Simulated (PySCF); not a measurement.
**CHFO (formyl fluoride) at 6 levels**

Wanted: a comparison of 6 runs (RPA/STO-3G, RPA@PBE/STO-3G, MP2/STO-3G, BCCD(T)/STO-3G, CCSDT(Q)/STO-3G, FCI/STO-3G) of CHFO (formyl fluoride). The job is set up through a Python script.

The calculation is run with PySCF 2.14.0.

**1. The system as given**

CHFO: 4 atoms, total charge 0, spin state singlet. As SMILES, `O=CF`. The shape was changed from the relaxed one by the stated rule. At this shape the atoms don't form one bonded unit as the SMILES string has it.

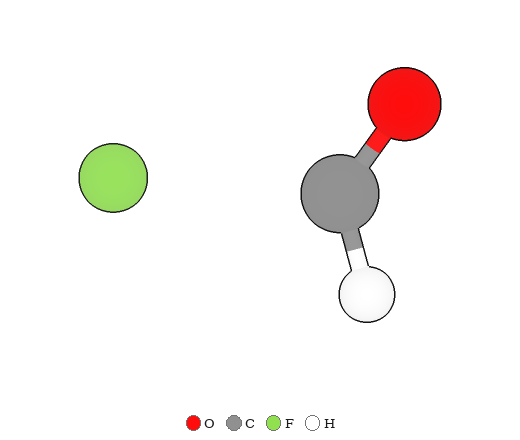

Viewed from a chosen angle; oxygen red, carbon grey, fluorine green, hydrogen white.

**2. A single-point energy at RPA/STO-3G (run 1)**

start.xyz

```xyz
4
CHFO
O     -1.396964     1.127373     0.993403
C     -0.557024     1.004693     0.186353
F      0.584370    -1.090860    -0.181350
H     -0.152234     1.752863    -0.508137
```

job.py

```python
from pyscf import gto
from pyscf.gw.rpa import RPA

mol = gto.Mole()
mol.atom = 'start.xyz'
mol.verbose = 3
mol.basis = 'sto-3g'
mol.spin = 0
mol.charge = 0
mol.max_memory = 1860
mol.build()

calc0 = mol.RHF()
calc0.conv_tol = 1e-10
calc0.kernel()
if not calc0.converged:
    calc0 = calc0.newton().run(calc0.mo_coeff, calc0.mo_occ)

rpa = RPA(calc0, frozen=3)
rpa.kernel()
e_exx = calc0.e_tot
e_final = e_exx + rpa.e_corr
print(f'total energy: {e_final:.8f} hartree')
```

On the command line:

```
$ OMP_NUM_THREADS=1 python job.py
```

Log:

```text
converged SCF energy = -209.539902725798
E(RPA) = -209.770251485435  E_corr = -0.225223096957545  E_hf = -209.545028388477
total energy: -209.76512582 hartree
```

Wall time 1.4 s (1 thread of Arm Neoverse N1, shared host); peak memory 0.12 GiB.

**3. A single-point energy at RPA@PBE/STO-3G (run 2)**

input.xyz

```xyz
4
CHFO
O     -1.396964     1.127373     0.993403
C     -0.557024     1.004693     0.186353
F      0.584370    -1.090860    -0.181350
H     -0.152234     1.752863    -0.508137
```

input.py

```python
from pyscf import gto, dft
from pyscf.gw.rpa import RPA

system = gto.M(
    atom='input.xyz',
    max_memory=1860,
    verbose=3,
    basis='sto-3g',
)

mf = dft.RKS(system)
mf.xc = 'pbe'
mf.conv_tol = 1e-10
mf.grids.level = 5
mf.kernel()
if not mf.converged:
    mf = mf.newton().run(mf.mo_coeff, mf.mo_occ)

rpa = RPA(mf, frozen=3)
rpa.kernel()
e_exx = mf.to_hf().energy_tot(mf.make_rdm1())
e_tot = e_exx + rpa.e_corr
print(f'total energy: {e_tot:.8f} hartree')
```

On the command line:

```
$ OMP_NUM_THREADS=1 python input.py
```

Log:

```text
SCF not converged.
SCF energy = -210.278691102942
converged SCF energy = -210.376730821548
E(RPA) = -209.92771245286  E_corr = -0.41490525269564  E_hf = -209.512807200164
total energy: -209.92255833 hartree
```

Wall time 20 s (1 thread of Arm Neoverse N1, shared host); peak memory 0.23 GiB.

Runs 3 to 5 aren't shown in full; the table further down has their settings and results.

**4. A single-point energy at FCI/STO-3G (run 6)**

job.py

```python
from pyscf import gto, mcscf
from pyscf import fci

mol = gto.M(
    atom=[
    ('O', (-1.396964, 1.127373, 0.993403)),
    ('C', (-0.557024, 1.004693, 0.186353)),
    ('F', (0.584370, -1.090860, -0.181350)),
    ('H', (-0.152234, 1.752863, -0.508137)),
],
    basis='sto-3g',
    max_memory=1860,
    verbose=4,
    spin=0,
)

hf = mol.RHF()
hf.conv_tol = 1e-10
hf.kernel()
if not hf.converged:
    hf = hf.newton().run(hf.mo_coeff, hf.mo_occ)

cas = mcscf.CASCI(hf, hf.mo_coeff.shape[-1] - 3, (mol.nelec[0] - 3, mol.nelec[1] - 3))  # full CI above the frozen core
cas.fcisolver = fci.direct_spin0.FCI(mol)  # even spin states alone
cas.kernel()
print('<S^2> = %.4f' % cas.fcisolver.spin_square(cas.ci, cas.ncas, cas.nelecas)[0])
energy = cas.e_tot
print('E(%s) = %.9f' % ('FCI', energy))
```

On the command line:

```
$ OMP_NUM_THREADS=1 python job.py
```

Log:

```text
PySCF version 2.14.0

[... 76 lines left out ...]
converged SCF energy = -209.539902725798
[... 1 line left out ...]
******** <class 'pyscf.mcscf.casci.CASCI'> ********
CAS (9e+9e, 13o), ncore = 3, nvir = 0
natorb = False
canonicalization = True
sorting_mo_energy = False
******** <class 'pyscf.fci.direct_spin0.FCISolver'> ********
max. cycles = 100
conv_tol = 1e-10
davidson only = False
linear dependence = 1e-14
level shift = 0.001
max iter space = 12
nroots = 1
pspace_size = 400
spin = None
Density matrix diagonal elements [1.99208711 1.99950985 1.97949754 1.97820857 1.96229176 1.9130559
 1.99988509 1.99876006 1.36570761 0.66822696 0.09439653 0.02710481
 0.0212682 ]
CASCI converged
CASCI E = -209.861755577344  E(CI) = -73.4340312951583  S^2 = 0.0000000
<S^2> = 0.0000
E(FCI) = -209.861755577
```

It took 32 s on 1 thread of Arm Neoverse N1, shared host; peak memory 0.23 GiB.

**5. Overview of the runs**

| run | level | integration grid | energy (Eh) | dipole moment (D) of the reference | HOMO energy (eV) | LUMO energy (eV) | wall time |
| --- | --- | --- | --- | --- | --- | --- | --- |
| 1 | RPA/STO-3G | – | -209.765126 | 2.41 | -5.71 | 3.20 | 1.4 s |
| 2 | RPA@PBE/STO-3G | 5 | -209.922558 | 2.04 | -0.75 | -0.63 | 20 s |
| 3 | MP2/STO-3G | – | -209.781899 | 2.41 | -5.71 | 3.20 | 1.3 s |
| 4 | BCCD(T)/STO-3G | – | -209.865297 | – | – | – | 2.2 s |
| 5 | CCSDT(Q)/STO-3G | – | -209.861654 | 2.41 | -5.71 | 3.20 | 7.2 s |
| 6 | FCI/STO-3G | – | -209.861756 | 2.41 | -5.71 | 3.20 | 32 s |

**6. Results**

```
                                          quantity          value
                               run 6: total energy  -209.86176 Eh
       run 6: dipole moment (Hartree–Fock density)         2.41 D
        run 6: HOMO energy (Hartree–Fock orbitals)       -5.71 eV
        run 6: LUMO energy (Hartree–Fock orbitals)        3.20 eV
      run 6: HOMO–LUMO gap (Hartree–Fock orbitals)        8.91 eV
run 6: correlation energy (3 core orbitals frozen)     -321.9 mEh
```

Against full CI in this basis: MP2 +79.9 mEh; BCCD(T) -3.5 mEh; CCSDT(Q) +0.1 mEh. All runs together took 65 s, the longest 32 s.
